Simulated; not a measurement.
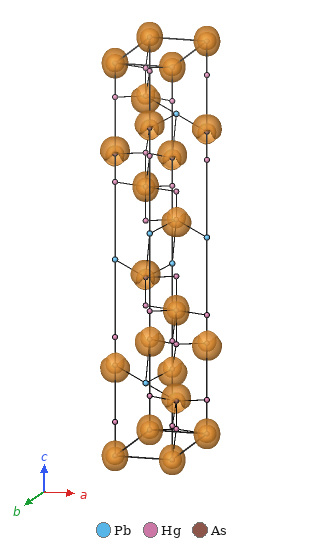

The picture shows: Hg$_{4}$As$_{3}$Pb. Isosurface of the ELF at 0.6 (orange), seen at an oblique angle. Core shells are left out. Sticks mark near contacts.

Space group R-3m; built by placing these elements on a known structure type; not relaxed (largest force 1.9 eV/Å); computed pressure about 7 GPa in this cell; computed without spin polarisation.

Theory: DFT, PAW plane waves, PBE.

Where are the electrons localised?

Answer. The surface consists of nine regions wrapped around As (the valence shell of each), counted in one cell of 24 atoms. Regions shared between cells count once.

Values along some short contacts:
Hg–As (2.58 Å): the ELF is about 0.35 at the midpoint; no shared electron pair shows on this line. As–Pb (3.44 Å): the ELF is about 0.20 at the midpoint.

What Bader charges does the calculation give?

Answer. Electrons move from Pb towards As. Bader charges: Pb +0.56, Hg +0.04 and As −0.28 to −0.18 e.

The run behind this (8 atoms in its input) took 2.1 min on one thread (processor not recorded). The program was a development build.
